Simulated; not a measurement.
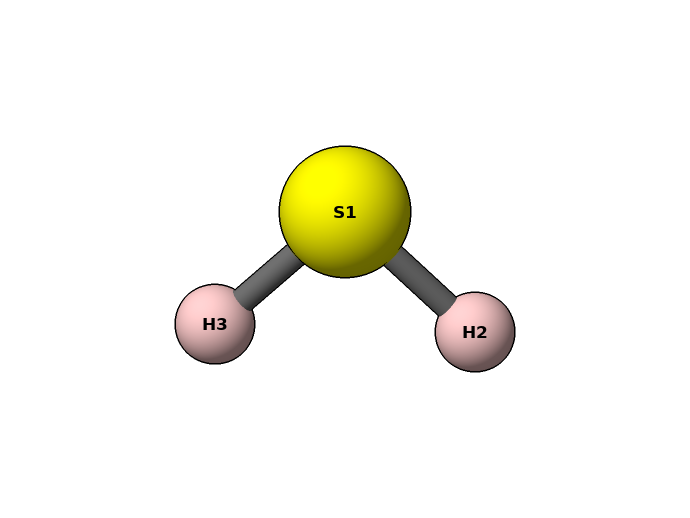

The questions are on Mulliken charges. The geometry was computed by an optimisation with PBE0-D4/def2-TZVP. Method: RKS PBE0-D4/def2-TZVP.

List the Mulliken charges.

```csv
atom,value (e)
S1,−0.35
H2,0.17
H3,0.17
```

Mulliken values depend strongly on the basis set and can even reverse the polarity of a bond.

Cost: the PBE0-D4/def2-TZVP vibrational analysis behind this (3 atoms in its input) took 1.6 s (wall time) on 4 threads of Arm Neoverse V2. The host was shared, and the program was a development build.
